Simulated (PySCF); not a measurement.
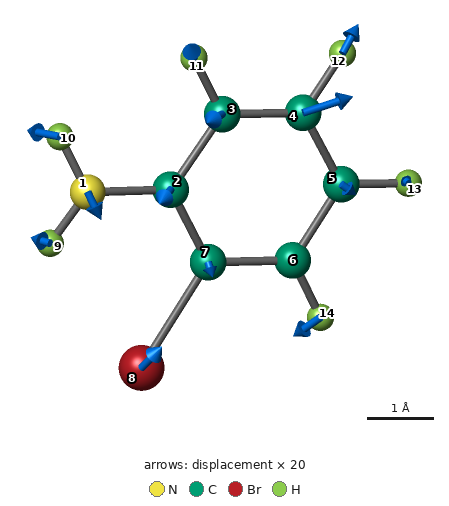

This is a relaxation of C6H6BrN. The starting structure is drawn; blue arrows show the displacements, 20 times their true length. The two geometries are superimposed by the best rigid fit.

The picture is a ball-and-stick view, seen at a tilt.

The start comes from GFN2-xTB. Its atoms were then displaced at random by about 0.01 Å.

The calculation used PBE0-D3(BJ)/def2-SVP geometry optimisation, gas phase in PySCF. 

### Describe the change and its energy.

Over 11 geometry steps the energy falls by 17.4 kJ/mol. The atom that moves furthest after the best rigid fit is C4 (0.042 Å). By element the largest moves are C 0.042 Å, H 0.037 Å, Br 0.030 Å, N 0.024 Å. Near-neighbour distances that change, for instance: C3–C4 1.328 → 1.388 Å, N1–H10 0.975 → 1.010 Å, C7–Br8 1.927 → 1.896 Å, N1–C2 1.397 → 1.368 Å. Bond angles that change, for instance: H9–N1–H10 119.3° → 115.8°, C5–C4–H12 117.4° → 120.1°, C2–N1–H9 115.1° → 117.2°. The run took 5.5 min on 1 thread of AMD EPYC, on a shared host.
